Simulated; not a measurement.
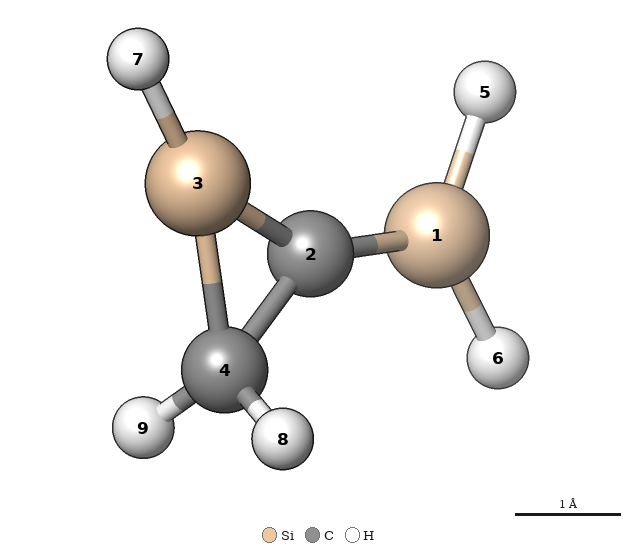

Atoms carry their numbers in the input. State: charge +1, singlet. Computed geometry: PBE-D4/def2-SVP optimisation. No frequency run is at hand to confirm it as a minimum.

Question: Describe the coordination of atom 1.

Answer: Si1 has 3 neighbours (C2 at 1.75, H5 at 1.49, H6 at 1.49 Å); the arrangement is trigonal planar.

Question: Which bond is the longest?

Answer: Si3–C4, 1.848 Å.

Question: What is the dihedral angle Si1–C2–C4–Si3?

Answer: 180° in size, that is anti.

Run time: the calculation behind this (9 atoms in its input) needed 19 s of wall time on 2 threads of Arm Neoverse V1. The host was shared with other jobs. The program was a development build.
